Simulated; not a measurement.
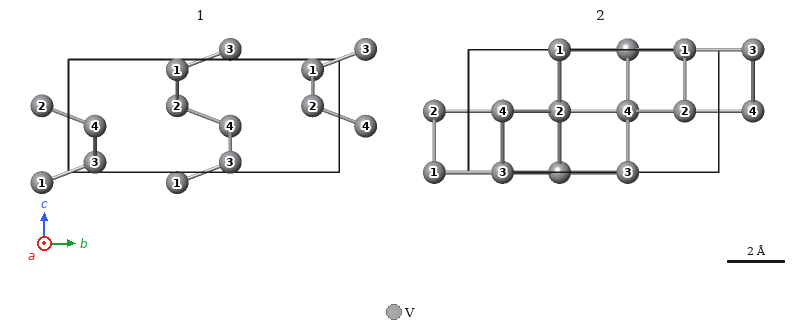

Two geometries of a crystal of V (built on the black phosphorus_64 type) (coarse preliminary run), drawn at one scale. One is the start of a relaxation, the other its converged end. Style: ball-and-stick. Shown: the conventional cell (2 times the calculation's cell), along the a axis. Lengths and directions refer to the drawn axes.

Theory: DFT r2SCAN, scalar-relativistic, plane waves, PAW. (plane-wave cutoff 500 eV; k-point mesh 6 × 6 × 4; occupations gaussian; smearing width 0.1 eV; collinear spin; cell and atoms relaxed; force threshold 0.04 eV/Å; at most 70 steps)

### Which one is relaxed?

Structure 2 is the relaxed one. Case: black phosphorus type (Cmce, No. 64). The largest moves relative to the cell, 0.52 Å, are those of V1, V2, V3 and V4. V3 goes along [0 1 −2]. The drawn cell changes as follows: a 3.024 → 2.837 Å (−6.2 %), b 9.592 → 8.874 Å (−7.5 %), c 4.001 → 4.348 Å (+8.7 %); the volume changes by −5.7 %. Among the contacts that change: V1–V3 3.363 → 2.469 Å, V1–V2 1.981 → 2.596 Å, V1–V4 3.536 → 2.968 Å, V1–V2 (another image) 3.113 → 2.596 Å. New bonds form: V1–V3 (3.36 → 2.47 Å), V2–V4 (3.36 → 2.47 Å). Bond angles that change, for instance: V2–V1–V2 99.5° → 66.2°, V2–V1–V3 103.4° → 90.0°. The space group (tolerance 0.01 Å) goes from Cmce (No. 64) to Fmmm (No. 69). After 9 accepted moves (10 points after the start) the energy has fallen by 1878 meV per atom. The largest force component goes from 4.3 to 0.00072 eV/Å. Pressure: 23.08 GPa at the start and 0.02 GPa at the end. At 1 point the geometry stayed and the basis and grid were re-selected for the new cell (energy shift of 0.1 meV per atom at most each time). The program noted that the starting moments weren't kept.

Limits of the set-up: the k-point mesh is coarse for a cell with partly filled bands.

The r2SCAN cell relaxation behind this (4 atoms in its input) needed 2.4 min on 4 threads (processor not recorded). The program was a development build.
